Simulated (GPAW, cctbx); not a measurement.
# Spherical atoms fitted to a bonded crystal: BaPbO₃

BaPbO₃ in the cubic space group Pm3̄m, with a = 4.347 Å. X-ray intensities were simulated from a PBE density from GPAW (a 550 eV cutoff and 4 × 4 × 4 k-points), with known thermal motion and noise (60,000 counts for the strongest reflection, and 1.5 % on top), and then refined in cctbx with spherical atoms, as is usual. The goodness of fit tells how far the misfit exceeds the noise, for three ranges of the data; d is the spacing of the reflecting planes.

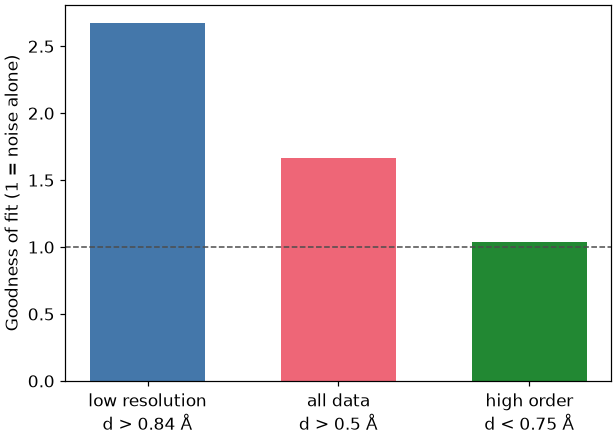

With the low-resolution data alone the goodness of fit is 2.7, with the high-order data 1.0. Electrons moved by bonding scatter mostly to low angles, and spherical atoms can't follow them there. In all three fits the displacement parameters stay within 5 % or three standard uncertainties of the true ones.

| data | unique reflections | goodness of fit | R1 (%) |
| --- | --- | --- | --- |
| low resolution | 28 | 2.68 | 0.34 |
| all data | 100 | 1.66 | 0.27 |
| high order | 64 | 1.04 | 0.21 |

Whether BaPbO₃ takes this structure at room conditions isn't tested here.

What the underlying runs cost (BaPbO3), on shared hosts:

| program | run | level | atoms | k-mesh | cutoff | hardware | runs | wall time |
| --- | --- | --- | --- | --- | --- | --- | --- | --- |
| GPAW | SCF and density | PBE | 5 | 4×4×4 | 550 eV | 4 MPI ranks of Intel Xeon Platinum 8375C at 2.90GHz (Ice Lake) | 1 | 7.6 s |
| cctbx | simulated reflections | – | – | – | – | 1 thread of Intel Xeon Platinum 8375C at 2.90GHz (Ice Lake) | 1 | 0.22 s |
| cctbx | refinement | – | – | – | – | 1 thread of Intel Xeon Platinum 8375C at 2.90GHz (Ice Lake) | 3 | 0.27 to 0.29 s each |

Each time is that of one step. Some steps read the files of earlier runs, which need not all be listed here.
